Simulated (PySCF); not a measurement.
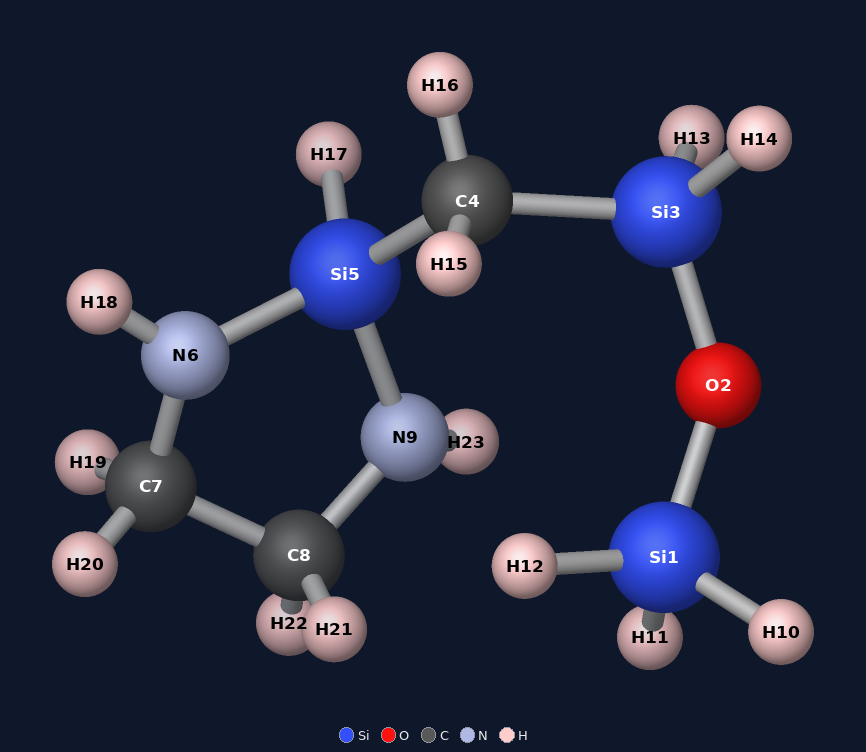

The computed structure is the end point of a PBE0-D3(BJ)/def2-SVP optimisation. No frequency run is at hand to confirm it as a minimum. Level of theory: delta-SCF UKS SCAN, pcX-2 on the ionised atom, pcseg-1 elsewhere, spin-free X2C (PySCF 2.14.0).

Give the core-electron binding energies (to vacuum; p and d levels without spin–orbit splitting) of Si1 1s, Si1 2p, O2 1s, Si3 1s, Si3 2p, C4 1s, Si5 1s, Si5 2p, N6 1s, C7 1s.

```csv
atom,level,binding energy (eV)
Si1,1s,1847.0
Si1,2p,107.2
O2,1s,537.4
Si3,1s,1846.9
Si3,2p,107.2
C4,1s,289.5
Si5,1s,1846.6
Si5,2p,106.8
N6,1s,404.1
C7,1s,291.4
```

The PySCF run behind this (23 atoms in its input) took 3.1 min of wall time on one thread (processor not recorded).
